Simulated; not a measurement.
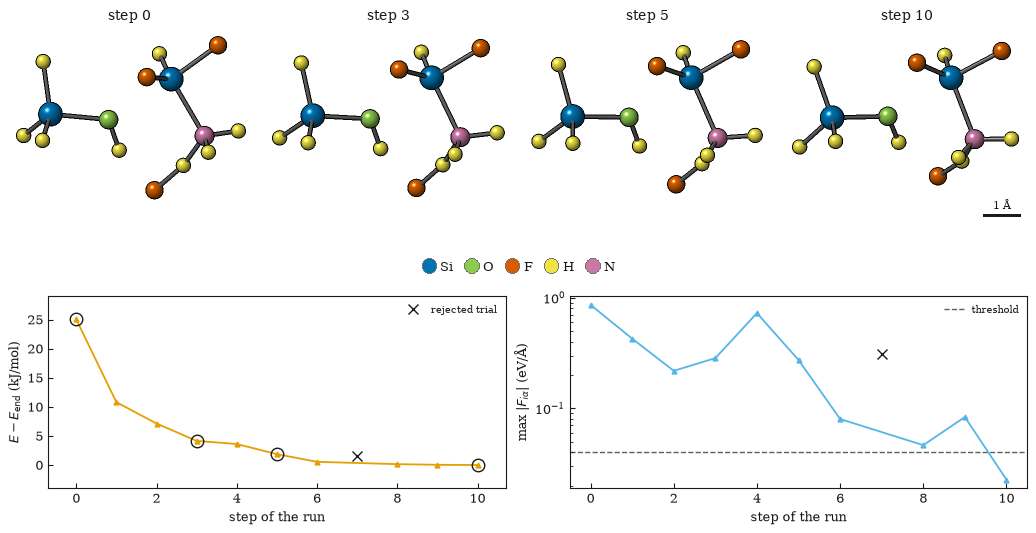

Frames of a constrained relaxation of Si2NH8OF3, marked on the history of the run. The picture is a ball-and-stick view, seen from a free direction.

The reaction that was planned forms Si1–N8, H7–F10, O2–H9 and breaks Si1–O2, H7–N8, H9–F10 (atoms numbered from 1 in input order).

Theory: RKS PBE0-D4/def2-SVP.

The input:
```yaml
crystal:
  periodic: [false, false, false]
  atoms:
    - {symbol: Si, position_ang: [-0.662100, -0.078700, 1.215100]}
    - {symbol: O, position_ang: [0.040800, -0.468200, -0.726300]}
    - {symbol: Si, position_ang: [0.752000, -1.789900, -1.416400]}
    - {symbol: F, position_ang: [0.653000, -0.872300, 1.661900]}
    - {symbol: F, position_ang: [-1.193900, 0.136200, 2.745800]}
    - {symbol: H, position_ang: [-1.901600, -0.542900, 0.658600]}
    - {symbol: H, position_ang: [-0.129900, 1.895700, -0.251500]}
    - {symbol: N, position_ang: [-0.183800, 1.637500, 0.928300]}
    - {symbol: H, position_ang: [0.033800, 0.388200, -1.242700]}
    - {symbol: F, position_ang: [-0.043400, 1.908300, -1.472500]}
    - {symbol: H, position_ang: [2.193600, -1.705000, -1.194300]}
    - {symbol: H, position_ang: [0.139600, -2.921800, -0.731500]}
    - {symbol: H, position_ang: [0.393400, -1.709300, -2.829800]}
    - {symbol: H, position_ang: [0.743000, 1.838800, 1.294000]}
    - {symbol: H, position_ang: [-0.834400, 2.283300, 1.361300]}
basis:
  gaussian: {orbitals: def2-SVP}
hamiltonian: {xc: pbe0, dispersion: d4}
relax: {f_tol: 0.04, max_steps: 150, escape_saddle: false, constraints: [{distance: [0, 7]}, {distance: [6, 9]}, {distance: [1, 8]}, {distance: [0, 1]}, {distance: [6, 7]}, {distance: [8, 9]}]}
```

Run as
```bash
dft run in.yaml --threads 4 --pin off --events-out ev --progress --plain --max-ram 66560MiB --backend cpu
```

Question: What happens along the run?

Answer: The energy falls by 25.0 kJ/mol in 9 accepted moves (10 points after the start). Largest force component left free by the constraints: 0.86 eV/Å at the start, 0.023 eV/Å at the end. The line search rejected the trial step at point 7 of the run, counted from 0. The largest moves after the best rigid fit, 0.75 Å, are those of H14 and H15. By element the largest moves are H 0.75 Å, F 0.62 Å, N 0.26 Å, Si 0.22 Å, O 0.20 Å. Near-neighbour distances that change, for instance: O2–Si3 1.652 → 1.692 Å, Si1–H6 1.436 → 1.467 Å, Si3–H11 1.461 → 1.491 Å, Si1–F4 1.600 → 1.628 Å. Bond angles that change, for instance: F4–Si1–H6 131.1° → 121.6°, H7–N8–H15 108.0° → 114.8°, F4–Si1–N8 107.4° → 112.2°. Among other motions, groups turn about Si1–N8 by about 25°. From step 0 to 3: H14 moves most (0.34 Å), energy −20.9 kJ/mol. From step 3 to 5: H15 moves most (0.20 Å), energy −2.28 kJ/mol. From step 5 to 10: F10 moves most (0.27 Å), energy −1.87 kJ/mol.

```csv
step,"E − E(0), kJ/mol","largest force component, eV/Å",note
0,0.00,0.8616,
1,-14.22,0.4264,
2,-17.89,0.2183,
3,-20.87,0.2842,
4,-21.41,0.7261,
5,-23.15,0.2735,
6,-24.47,0.0801,
7,-23.39,0.3124,rejected
8,-24.87,0.0464,
9,-24.98,0.0834,
10,-25.02,0.0227,
```

Cost: the PBE0-D4/def2-SVP run behind this (15 atoms in its input) took 36 s of wall time on 4 threads of AMD EPYC 7R13. The host was shared, and the program was a development build.
